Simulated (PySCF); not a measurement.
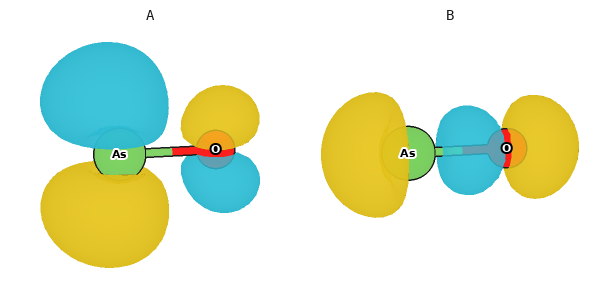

Figure 1: AsO (charge +1). Two frontier orbitals, each drawn at the value that holds 80 % of its norm (yellow and cyan are the two phases), in no order; of a degenerate pair one member is drawn.

Theory: PySCF 2.14.0, PBE0/cc-pVTZ(-PP), non-relativistic Hamiltonian with scalar-relativistic core potentials where named, at a bond length of 1.558 Å.

Name the orbitals and rank them from lowest to highest energy.

Answer. Orbital B: σ, occupied, −18.45 eV; shared between the atoms (As 45 %, O 55 %).
Orbital A: π, empty, −10.94 eV; mainly on As (80 %).
